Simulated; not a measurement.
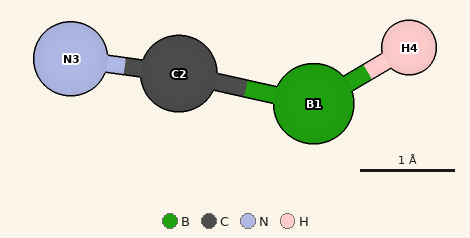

Figure 1. The structure as given in the input (ball-and-stick view, seen on its broad side; atoms are numbered from 1 in the order of the input). Bond lengths as drawn: B–C 1.48 Å, B–H 1.19 Å and C–N 1.17 Å.

Run report: CHBN, single-point calculation

The run: single-point calculation of CHBN, multiplicity 2. Method and program: SVWN5/def2-TZVPP, UKS.

The geometry was optimised with B3LYP/def2-SVP.

Log
```
Functional definition: SVWN5
  name "SVWN5"
  exchange = slater_x
  correlation = vwn5_c
563 factors; their error is unknown
mean field evaluation 1: about -3181.1968 eV, gradient 3.7e1 eV
mean field evaluation 2: about -3082.8211 eV, gradient 1.1e2 eV
mean field evaluation 4: about -3186.4799 eV, gradient 1.9e1 eV
mean field evaluation 8: about -3187.8486 eV, gradient 2.0e-1 eV
mean field evaluation 16: about -3187.8403 eV, gradient 2.0e-4 eV
mean field evaluation 32: about -3187.5198 eV, gradient 1.1e0 eV
mean field -3187.84034878 eV, -117.1509720220 hartree, gradient 9.8e-6 eV, S^2 0.753071; 4 other end points of the search recorded, 0 dependent functions left out
reference -3187.84037940 eV, -117.1509731470 hartree; 10, 9 occupied and 97, 98 virtual orbitals, 563 factors
Total energy: -3187.84037940 eV, -117.1509731470 hartree
```

This output came from the following input.

The input
```yaml
crystal:
  periodic: [false, false, false]
  atoms:
    - {symbol: B, position_ang: [-0.151780, 0.461412, -0.211497]}
    - {symbol: C, position_ang: [0.382559, -0.696829, 0.546517]}
    - {symbol: N, position_ang: [0.772494, -1.669084, 1.073127]}
    - {symbol: H, position_ang: [-0.209173, 1.643501, -0.071847]}
basis:
  gaussian:
    orbitals: def2-TZVPP
hamiltonian:
  xc: {name: SVWN5}
magnetization:
  spin_polarized: true
  initial_magnetization: 1
total_charge: 0
```

Run as:
```bash
dft run molecule.yaml --threads 1 --pin off --max-ram 3480MiB --events-out events.jsonl --progress --plain --runs-dir runs
```

Summary

| quantity | value |
| --- | --- |
| outcome | converged |
| total energy | −117.150973 hartree |
| basis functions | 107 |
| ⟨S²⟩ | 0.753 |
| SCF solution under orbital rotations | stable |
| hardware | 1 thread of Arm Neoverse V1, 112 GiB of memory available, shared host |
| wall time | 2.5 s |
| peak memory | 0.14 GiB |
